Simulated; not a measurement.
**Eu: geometry relaxation (part 1 of 2)**

- system: Eu (P6₃/mmc, 4 atoms in the cell)
- method: DFT, PBE, PAW with the program's default frozen-core files, scalar-relativistic, spin-polarised

The structure was built on a prototype by a generator; it need not be a known phase. Its volume is 0.49 times that of the source entry. It belongs to a series of runs on one base structure; here: dhcp relaxed under pressure, PAW files. Figures and captions count atoms from 1; the log counts them from 0 in places.

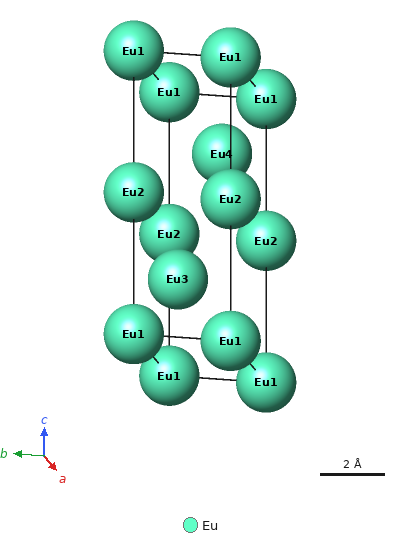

**Figure 1.** The structure as given in the input (spheres-only view of the cell of the calculation, seen at an oblique angle; atoms are numbered from 1 in the order of the input). An atom can appear more than once, as a periodic image.

Summary:

- outcome: converged
- space group (tolerance 0.01 Å): P6₃/mmc (194)
- electrons treated: 68
- free energy: −35060.6019 eV
- Fermi energy: 20.514 eV
- net moment of the cell: 28.15 μB
- integrated absolute moment: 28.15 μB
- pressure: 34.01 GPa
- final volume: 80.81 Å³
- largest force (length of the vector) at the end: under 0.001 eV/Å
- final cell: a = 3.072 Å, b = 3.072 Å, c = 9.887 Å, α = 90.00°, β = 90.00°, γ = 120.00°
- hardware: 2 threads of Arm Neoverse V2, 112 GiB of memory available, shared host
- wall time: 77 s (CPU time 2.5 min)
- peak memory: 0.57 GiB

Notes:

The electronic state found may not be the lowest one. Warnings of the run: another magnetic order may lie lower. The cell was relaxed to the target pressure of the input; what is minimised is then the enthalpy E + pV.

The input:
```yaml
crystal:
  lattice:
    - [3.0682617406, 0.0, 0.0]
    - [-1.5341308703, 2.6571926128, 0.0]
    - [0.0, 0.0, 9.9718506569]
  atoms:
    - { symbol: Eu, position: [0.0, 0.0, 0.0], spin: 7.0 }
    - { symbol: Eu, position: [0.0, 0.0, 0.5], spin: 7.0 }
    - { symbol: Eu, position: [0.3333333333, 0.6666666667, 0.25], spin: 7.0 }
    - { symbol: Eu, position: [0.6666666667, 0.3333333333, 0.75], spin: 7.0 }
magnetization:
  spin_polarized: true
kpoints:
  mp_grid: { grid: [12, 12, 3] }
scf:
  occupations: { method: fermi_dirac, width: 0.08 }
hamiltonian:
  xc: pbe
  pseudopotentials: { kind: paw }
output:
  forces: true
  stress: true
  eigenvalues: true
relax:
  f_tol: 0.005
  max_steps: 40
  cell: { p_target: 34.0, stress_tol: 0.03 }
```

Command:
```bash
dft run input.yaml --threads 2 --pin off --max-ram 7168MiB --backend cpu --events-out ev --progress --plain --runs-dir out
```

The program's output:
```
band count auto-derived: 59 (N_el = 68.0; filled up to band 34; 58 by the electrons, moments and atoms)
Engine: dft, aarch64-unknown-linux-gnu
Pseudopotentials: kind: paw
Pseudopotential: Eu, paw, valence charge 17, recommended cutoff 420 eV (normal), Eu.paw
Functional definition: PBE
  parameter kappa = 0.804
  parameter beta = 0.06672455060314922
  exchange = pbe_x(kappa = kappa, mu = beta*pi^2/3)
  correlation = pbe_c(beta = beta)
Crystal: 4 atoms, lattice volume = 81.300 Å³
Basis set: ecut = 420 eV, 1593 PW (Γ), exchange–correlation on 48×48×144 points (8 copies of the dense FFT grid, shifted against one another)
Bands: 59, of which v1, the nominal top of the filled ones, is band 34 counted from 1 (33 counted from 0)
Symmetry: 24 space group operations
Space group: P63/mmc (ITA 194), of the structure as read, at distance tolerance 4.3e-5 Å
Magnetic group: BNS 194.263 (UNI 1493), of the structure as read, at distance tolerance 4.3e-5 Å
k-points: 38 of 432
Non-local potential: Eu, projectors of the file, l = 0: 3, l = 1: 2, l = 2: 2, l = 3: 3
PAW form: soft (Blöchl's): semilocal exchange-correlation on the pseudo side does not see the compensation charge
PAW one-centre angular grid: Eu, 590 points (default); XC on 64 Gauss nodes
Initial density: superposition of atomic densities (chi_scale 0.1, normalization cell)
Starting moments: Σ|m| = 28 μB on 4 of 4 sites
Initial wavefunctions: pseudopotential atomic-orbital guess
Functional: x = pbe(κ = 0.804, μ = 0.2195149727645171), c = pbe(β = 0.06672455060314922)
iter 1 solved again at ethr=2.10e-3 eV; its pass at ethr=3.10e-3 eV (dr2=1.43e0 eV) is discarded
SCF iter   1: F=—  HF=-35059.818871 eV  |F-HF|=—  |Δ(HF+E_count)|=         —  Δρ=3.13e-2 (↑2.74e-2 ↓3.13e-2)  dr2=1.44e0  dr2_m=2.72e-1  M=27.261 μB ∫|m|=27.261 μB  β_m=0.30  ethr=2.10e-3  ⟨swp⟩=1.1  Hψ=20720  notcnv=0
Mixer restart at iter 1: flushing history
preconditioner: auto → Kerker (q_TF=auto, 2.648 Å⁻¹)  [metal: Δε(μ)=0.010 eV  Ē_g=11.643 eV  σ=0.080 eV  W_gap=0.03  n_scr=26 (ndim 8)  ℏωp=31.9 eV  f_vac=0.000  D(μ)=11.62/eV (n_scr^D=190)]
spin=Collinear: Kerker preconditioning applied to the charge; magnetization (m = ρ↑ − ρ↓) channel mixes plain (no charge-response kernel on spin).
SCF iter   2: F=—  HF=-35059.780814 eV  |F-HF|=—  |Δ(HF+E_count)|=   3.81e-2  Δρ=2.33e-2 (↑1.61e-2 ↓2.33e-2)  dr2=4.26e-1  dr2_m=1.95e-1  M=27.373 μB ∫|m|=27.373 μB  β_m=0.49  ethr=2.10e-3  ⟨swp⟩=2.3  Hψ=6632  notcnv=0
SCF iter   3: F=—  HF=-35060.067130 eV  |F-HF|=—  |Δ(HF+E_count)|=   2.86e-1  Δρ=1.05e-2 (↑1.05e-2 ↓8.56e-3)  dr2=1.44e-2  dr2_m=6.10e-2  M=27.511 μB ∫|m|=27.511 μB  β_m=0.64  ethr=6.27e-4  ⟨swp⟩=3.0  Hψ=9686  notcnv=0  defer=35
SCF iter   4: F=—  HF=-35060.330828 eV  |F-HF|=—  |Δ(HF+E_count)|=   2.64e-1  Δρ=1.32e-2 (↑1.32e-2 ↓2.27e-3)  dr2=6.51e-2  dr2_m=4.08e-2  M=27.688 μB ∫|m|=27.688 μB  β_m=0.64  ethr=2.11e-5  ⟨swp⟩=2.5  Hψ=9147  notcnv=0  defer=35
SCF iter   5: F=—  HF=-35060.645071 eV  |F-HF|=—  |Δ(HF+E_count)|=   3.14e-1  Δρ=4.34e-3 (↑4.34e-3 ↓1.47e-3)  dr2=1.14e-2  dr2_m=4.26e-3  M=27.946 μB ∫|m|=27.946 μB  β_m=0.82  ethr=2.11e-5  ⟨swp⟩=3.1  Hψ=12077  notcnv=0  defer=35
SCF iter   6: F=—  HF=-35060.695104 eV  |F-HF|=—  |Δ(HF+E_count)|=   5.00e-2  Δρ=1.64e-3 (↑1.64e-3 ↓5.74e-4)  dr2=2.66e-3  dr2_m=5.09e-4  M=28.080 μB ∫|m|=28.080 μB  β_m=0.82  ethr=1.68e-5  ⟨swp⟩=2.1  Hψ=9288  notcnv=0  defer=47
SCF iter   7: F=—  HF=-35060.698369 eV  |F-HF|=—  |Δ(HF+E_count)|=   3.27e-3  Δρ=8.89e-4 (↑8.89e-4 ↓3.22e-4)  dr2=7.02e-4  dr2_m=1.74e-4  M=28.113 μB ∫|m|=28.113 μB  β_m=0.70  ethr=3.91e-6  ⟨swp⟩=2.0  Hψ=8511  notcnv=0  defer=49
SCF iter   8: F=—  HF=-35060.699326 eV  |F-HF|=—  |Δ(HF+E_count)|=   9.57e-4  Δρ=2.20e-4 (↑2.20e-4 ↓1.72e-4)  dr2=3.17e-5  dr2_m=1.96e-5  M=28.137 μB ∫|m|=28.137 μB  β_m=0.85  ethr=1.03e-6  ⟨swp⟩=2.0  Hψ=8381  notcnv=0  defer=49
SCF iter   9: F=—  HF=-35060.703680 eV  |F-HF|=—  |Δ(HF+E_count)|=   4.35e-3  Δρ=1.25e-4 (↑1.25e-4 ↓3.63e-5)  dr2=8.89e-6  dr2_m=3.64e-6  M=28.164 μB ∫|m|=28.164 μB  β_m=0.93  ethr=4.67e-8  ⟨swp⟩=3.3  Hψ=9064  notcnv=0  defer=49
SCF iter  10: F=—  HF=-35060.703719 eV  |F-HF|=—  |Δ(HF+E_count)|=   3.88e-5  Δρ=4.77e-5 (↑4.77e-5 ↓1.32e-5)  dr2=1.59e-6  dr2_m=4.70e-7  M=28.164 μB ∫|m|=28.164 μB  β_m=0.96  ethr=1.31e-8  ⟨swp⟩=2.0  Hψ=7125  notcnv=0  defer=49
SCF iter  11: F=—  HF=-35060.703722 eV  |F-HF|=—  |Δ(HF+E_count)|=   3.36e-6  Δρ=1.39e-5 (↑1.39e-5 ↓3.51e-6)  dr2=1.33e-7  dr2_m=3.93e-8  M=28.164 μB ∫|m|=28.164 μB  β_m=0.98  ethr=2.34e-9  ⟨swp⟩=2.2  Hψ=7272  notcnv=0  defer=49
SCF iter  12: F=—  HF=-35060.703723 eV  |F-HF|=—  |Δ(HF+E_count)|=   2.00e-7  Δρ=1.75e-6 (↑1.75e-6 ↓8.07e-7)  dr2=3.12e-9  dr2_m=6.76e-10  M=28.164 μB ∫|m|=28.164 μB  β_m=0.99  ethr=1.96e-10  ⟨swp⟩=2.0  Hψ=7112  notcnv=0  defer=49
SCF iter  13: F=-35060.703722 eV  HF=-35060.703723 eV  |F-HF|=1.15e-8  |Δ(HF+E_count)|=   3.43e-9  Δρ=3.78e-6 (↑3.78e-6 ↓3.26e-7)  dr2=1.08e-8  dr2_m=2.61e-9  M=28.164 μB ∫|m|=28.164 μB  ethr=4.58e-12  ⟨swp⟩=4.7  Hψ=13796  notcnv=0
SCF 1 converged in 13 iterations: F = -35060.703722 eV  dr2 = 1.08e-8
  greatest PAW one-centre occupation: 1.002 electrons in one spin orbital (limit 2), on the Eu atom at site 3 (counted from 0), in its partial waves of l = 0
relax step   1: F+E_penalty+E_count = -35060.70372250 eV  Δ(F+E_penalty+E_count) = +0.000e0 eV  max|allowed force component| = 7.170e-17 eV/Å  Δτ_max = 0.0000 Å  P = +33.400 GPa  Ω = 81.300 Å³  (13 SCF iters, dr2 threshold 1.00e-7 eV, accepted)
Crystal: 4 atoms, lattice volume = 80.172 Å³
Initial density: handed on by an earlier stage of this run
Starting moments: Σ|m| = 28 μB on 4 of 4 sites; this step starts from the density that it was given
Initial wavefunctions: those handed on with the density
iter 1 solved again at ethr=6.54e-6 eV; its pass at ethr=3.10e-3 eV (dr2=4.45e-3 eV) is discarded
SCF iter   1: F=—  HF=-35060.459782 eV  |F-HF|=—  |Δ(HF+E_count)|=         —  Δρ=4.20e-3 (↑2.72e-3 ↓4.20e-3)  dr2=4.82e-3  dr2_m=7.97e-3  M=28.143 μB ∫|m|=28.143 μB  β_m=0.65  ethr=6.54e-6  ⟨swp⟩=2.3  Hψ=23943  notcnv=0
preconditioner: auto → Kerker (q_TF=auto, 2.654 Å⁻¹)  [metal: Δε(μ)=0.032 eV  Ē_g=11.705 eV  σ=0.080 eV  W_gap=0.10  n_scr=26 (ndim 8)  ℏωp=32.1 eV  f_vac=0.000  D(μ)=6.34/eV (n_scr^D=64)]
spin=Collinear: Kerker preconditioning applied to the charge; magnetization (m = ρ↑ − ρ↓) channel mixes plain (no charge-response kernel on spin).
SCF iter   2: F=—  HF=-35060.464842 eV  |F-HF|=—  |Δ(HF+E_count)|=   5.06e-3  Δρ=2.19e-3 (↑2.19e-3 ↓1.79e-3)  dr2=2.05e-4  dr2_m=2.83e-3  M=28.144 μB ∫|m|=28.144 μB  β_m=0.54  ethr=6.54e-6  ⟨swp⟩=2.5  Hψ=8714  notcnv=0
SCF iter   3: F=—  HF=-35060.465441 eV  |F-HF|=—  |Δ(HF+E_count)|=   5.99e-4  Δρ=1.03e-3 (↑7.06e-4 ↓1.03e-3)  dr2=2.73e-4  dr2_m=5.16e-4  M=28.128 μB ∫|m|=28.128 μB  β_m=0.60  ethr=3.02e-7  ⟨swp⟩=2.0  Hψ=8617  notcnv=0
SCF iter   4: F=—  HF=-35060.465841 eV  |F-HF|=—  |Δ(HF+E_count)|=   4.01e-4  Δρ=2.39e-4 (↑2.39e-4 ↓1.15e-4)  dr2=2.16e-5  dr2_m=1.61e-5  M=28.119 μB ∫|m|=28.119 μB  β_m=0.80  ethr=3.02e-7  ⟨swp⟩=2.0  Hψ=7064  notcnv=0
SCF iter   5: F=—  HF=-35060.465912 eV  |F-HF|=—  |Δ(HF+E_count)|=   7.01e-5  Δρ=1.01e-4 (↑1.01e-4 ↓2.57e-5)  dr2=7.98e-6  dr2_m=1.58e-6  M=28.113 μB ∫|m|=28.113 μB  β_m=0.90  ethr=3.17e-8  ⟨swp⟩=2.0  Hψ=7049  notcnv=0
SCF iter   6: F=—  HF=-35060.465922 eV  |F-HF|=—  |Δ(HF+E_count)|=   1.08e-5  Δρ=4.93e-5 (↑4.93e-5 ↓9.05e-6)  dr2=2.03e-6  dr2_m=4.50e-7  M=28.112 μB ∫|m|=28.112 μB  β_m=0.72  ethr=1.17e-8  ⟨swp⟩=2.0  Hψ=6992  notcnv=0
SCF iter   7: F=—  HF=-35060.465923 eV  |F-HF|=—  |Δ(HF+E_count)|=   2.00e-7  Δρ=1.93e-5 (↑1.93e-5 ↓7.66e-6)  dr2=3.75e-7  dr2_m=7.01e-8  M=28.112 μB ∫|m|=28.112 μB  β_m=0.81  ethr=2.99e-9  ⟨swp⟩=2.2  Hψ=6527  notcnv=0
SCF iter   8: F=—  HF=-35060.465923 eV  |F-HF|=—  |Δ(HF+E_count)|=   5.62e-7  Δρ=7.38e-6 (↑7.38e-6 ↓2.91e-6)  dr2=4.39e-8  dr2_m=1.23e-8  M=28.112 μB ∫|m|=28.112 μB  β_m=0.90  ethr=5.52e-10  ⟨swp⟩=2.0  Hψ=7088  notcnv=0
SCF iter   9: F=-35060.465923 eV  HF=-35060.465923 eV  |F-HF|=5.75e-8  |Δ(HF+E_count)|=   1.02e-7  Δρ=1.06e-5 (↑1.06e-5 ↓2.23e-6)  dr2=6.62e-8  dr2_m=2.24e-8  M=28.112 μB ∫|m|=28.112 μB  ethr=6.46e-11  ⟨swp⟩=3.1  Hψ=15497  notcnv=0
SCF 2 converged in 9 iterations: F = -35060.465923 eV  dr2 = 6.62e-8
relax step   2: F+E_penalty+E_count = -35060.46592322 eV  Δ(F+E_penalty+E_count) = +2.378e-1 eV  max|allowed force component| = 3.932e-17 eV/Å  Δτ_max = 0.0000 Å  P = +34.809 GPa  Ω = 80.172 Å³  energy of the carried Pulay correction = +5.964e-4 eV  (9 SCF iters, dr2 threshold 4.00e-7 eV, accepted)
Crystal: 4 atoms, lattice volume = 80.795 Å³
iter 1 solved again at ethr=1.74e-6 eV; its pass at ethr=3.10e-3 eV (dr2=1.18e-3 eV) is discarded
SCF iter   1: F=—  HF=-35060.598186 eV  |F-HF|=—  |Δ(HF+E_count)|=         —  Δρ=1.97e-3 (↑1.01e-3 ↓1.97e-3)  dr2=1.44e-3  dr2_m=1.45e-3  M=28.126 μB ∫|m|=28.126 μB  β_m=0.65  ethr=1.74e-6  ⟨swp⟩=2.1  Hψ=20418  notcnv=0
preconditioner: auto → Kerker (q_TF=auto, 2.651 Å⁻¹)  [metal: Δε(μ)=0.021 eV  Ē_g=11.697 eV  σ=0.080 eV  W_gap=0.06  n_scr=26 (ndim 8)  ℏωp=32.0 eV  f_vac=0.000  D(μ)=6.32/eV (n_scr^D=64)]
spin=Collinear: Kerker preconditioning applied to the charge; magnetization (m = ρ↑ − ρ↓) channel mixes plain (no charge-response kernel on spin).
SCF iter   2: F=—  HF=-35060.599108 eV  |F-HF|=—  |Δ(HF+E_count)|=   9.22e-4  Δρ=1.09e-3 (↑1.09e-3 ↓8.52e-4)  dr2=3.95e-5  dr2_m=6.89e-4  M=28.127 μB ∫|m|=28.127 μB  β_m=0.50  ethr=1.74e-6  ⟨swp⟩=2.0  Hψ=7806  notcnv=0
SCF iter   3: F=—  HF=-35060.599188 eV  |F-HF|=—  |Δ(HF+E_count)|=   8.00e-5  Δρ=5.33e-4 (↑3.37e-4 ↓5.33e-4)  dr2=7.58e-5  dr2_m=1.32e-4  M=28.136 μB ∫|m|=28.136 μB  β_m=0.57  ethr=5.81e-8  ⟨swp⟩=2.4  Hψ=8723  notcnv=0
SCF iter   4: F=—  HF=-35060.599293 eV  |F-HF|=—  |Δ(HF+E_count)|=   1.05e-4  Δρ=1.39e-4 (↑1.39e-4 ↓6.45e-5)  dr2=6.11e-6  dr2_m=5.59e-6  M=28.142 μB ∫|m|=28.142 μB  β_m=0.78  ethr=5.81e-8  ⟨swp⟩=2.1  Hψ=6996  notcnv=0
SCF iter   5: F=—  HF=-35060.599317 eV  |F-HF|=—  |Δ(HF+E_count)|=   2.41e-5  Δρ=5.34e-5 (↑5.34e-5 ↓1.57e-5)  dr2=2.00e-6  dr2_m=5.16e-7  M=28.145 μB ∫|m|=28.145 μB  β_m=0.89  ethr=8.98e-9  ⟨swp⟩=2.0  Hψ=7089  notcnv=0
SCF iter   6: F=—  HF=-35060.599320 eV  |F-HF|=—  |Δ(HF+E_count)|=   3.03e-6  Δρ=2.17e-5 (↑2.17e-5 ↓4.56e-6)  dr2=3.53e-7  dr2_m=8.98e-8  M=28.146 μB ∫|m|=28.146 μB  β_m=0.95  ethr=2.94e-9  ⟨swp⟩=2.1  Hψ=6867  notcnv=0
SCF iter   7: F=—  HF=-35060.599320 eV  |F-HF|=—  |Δ(HF+E_count)|=   4.25e-7  Δρ=8.02e-6 (↑8.02e-6 ↓1.57e-6)  dr2=4.77e-8  dr2_m=1.29e-8  M=28.146 μB ∫|m|=28.146 μB  β_m=0.76  ethr=5.19e-10  ⟨swp⟩=2.0  Hψ=7083  notcnv=0
SCF iter   8: F=-35060.599320 eV  HF=-35060.599320 eV  |F-HF|=3.36e-7  |Δ(HF+E_count)|=   7.51e-8  Δρ=2.28e-5 (↑2.28e-5 ↓3.04e-6)  dr2=3.36e-7  dr2_m=1.02e-7  M=28.146 μB ∫|m|=28.146 μB  ethr=7.02e-11  ⟨swp⟩=3.3  Hψ=15118  notcnv=0
SCF 3 converged in 8 iterations: F = -35060.599320 eV  dr2 = 3.36e-7
relax step   3: F+E_penalty+E_count = -35060.59932003 eV  Δ(F+E_penalty+E_count) = -1.334e-1 eV  max|allowed force component| = 8.905e-17 eV/Å  Δτ_max = 0.0000 Å  P = +34.019 GPa  Ω = 80.795 Å³  energy of the carried Pulay correction = +2.657e-4 eV  (8 SCF iters, dr2 threshold 4.00e-7 eV, accepted)
Crystal: 4 atoms, lattice volume = 80.808 Å³
iter 1 solved again at ethr=1.80e-9 eV; its pass at ethr=3.10e-3 eV (dr2=1.23e-6 eV) is discarded
SCF iter   1: F=—  HF=-35060.602181 eV  |F-HF|=—  |Δ(HF+E_count)|=         —  Δρ=1.28e-4 (↑1.10e-4 ↓1.28e-4)  dr2=1.33e-6  dr2_m=1.02e-5  M=28.147 μB ∫|m|=28.147 μB  β_m=0.65  ethr=1.80e-9  ⟨swp⟩=3.2  Hψ=24003  notcnv=0
preconditioner: auto → Kerker (q_TF=auto, 2.651 Å⁻¹)  [metal: Δε(μ)=0.013 eV  Ē_g=11.695 eV  σ=0.080 eV  W_gap=0.04  n_scr=26 (ndim 8)  ℏωp=32.0 eV  f_vac=0.000  D(μ)=6.34/eV (n_scr^D=64)]
spin=Collinear: Kerker preconditioning applied to the charge; magnetization (m = ρ↑ − ρ↓) channel mixes plain (no charge-response kernel on spin).
SCF iter   2: F=—  HF=-35060.602187 eV  |F-HF|=—  |Δ(HF+E_count)|=   6.54e-6  Δρ=5.26e-5 (↑5.15e-5 ↓5.26e-5)  dr2=2.50e-7  dr2_m=1.94e-6  M=28.147 μB ∫|m|=28.147 μB  β_m=0.65  ethr=1.80e-9  ⟨swp⟩=2.0  Hψ=7082  notcnv=0
SCF iter   3: F=—  HF=-35060.602189 eV  |F-HF|=—  |Δ(HF+E_count)|=   1.46e-6  Δρ=1.63e-5 (↑1.63e-5 ↓9.84e-6)  dr2=2.26e-7  dr2_m=7.50e-8  M=28.147 μB ∫|m|=28.147 μB  β_m=0.55  ethr=3.67e-10  ⟨swp⟩=2.0  Hψ=7134  notcnv=0
SCF iter   4: F=—  HF=-35060.602189 eV  |F-HF|=—  |Δ(HF+E_count)|=   9.41e-8  Δρ=3.61e-6 (↑2.66e-6 ↓3.61e-6)  dr2=1.37e-8  dr2_m=4.40e-9  M=28.147 μB ∫|m|=28.147 μB  β_m=0.77  ethr=3.32e-10  ⟨swp⟩=2.2  Hψ=6991  notcnv=0
SCF iter   5: F=—  HF=-35060.602189 eV  |F-HF|=—  |Δ(HF+E_count)|=   1.85e-8  Δρ=1.12e-6 (↑1.12e-6 ↓8.94e-7)  dr2=1.52e-9  dr2_m=3.73e-10  M=28.147 μB ∫|m|=28.147 μB  β_m=0.78  ethr=2.02e-11  ⟨swp⟩=2.0  Hψ=6989  notcnv=0
SCF iter   6: F=—  HF=-35060.602189 eV  |F-HF|=—  |Δ(HF+E_count)|=   1.62e-9  Δρ=9.16e-7 (↑9.16e-7 ↓3.73e-7)  dr2=8.05e-10  dr2_m=1.73e-10  M=28.147 μB ∫|m|=28.147 μB  β_m=0.70  ethr=2.23e-12  ⟨swp⟩=2.0  Hψ=6909  notcnv=0
SCF iter   7: F=-35060.602189 eV  HF=-35060.602189 eV  |F-HF|=3.01e-9  |Δ(HF+E_count)|=  8.44e-10  Δρ=1.87e-6 (↑1.87e-6 ↓2.00e-7)  dr2=2.98e-9  dr2_m=6.20e-10  M=28.147 μB ∫|m|=28.147 μB  ethr=1.18e-12  ⟨swp⟩=2.9  Hψ=14781  notcnv=0
SCF 4 converged in 7 iterations: F = -35060.602189 eV  dr2 = 2.98e-9
relax step   4: F+E_penalty+E_count = -35060.60218865 eV  Δ(F+E_penalty+E_count) = -2.869e-3 eV  max|allowed force component| = 1.099e-16 eV/Å  Δτ_max = 0.0000 Å  P = +34.005 GPa  Ω = 80.808 Å³  energy of the carried Pulay correction = +2.586e-4 eV  (7 SCF iters, dr2 threshold 4.43e-9 eV, accepted)
Initial wavefunctions: pseudopotential atomic-orbital guess (no wavefunctions were taken with the density)
iter 1 solved again at ethr=5.87e-8 eV; its pass at ethr=3.10e-3 eV (dr2=3.99e-5 eV) is discarded
```
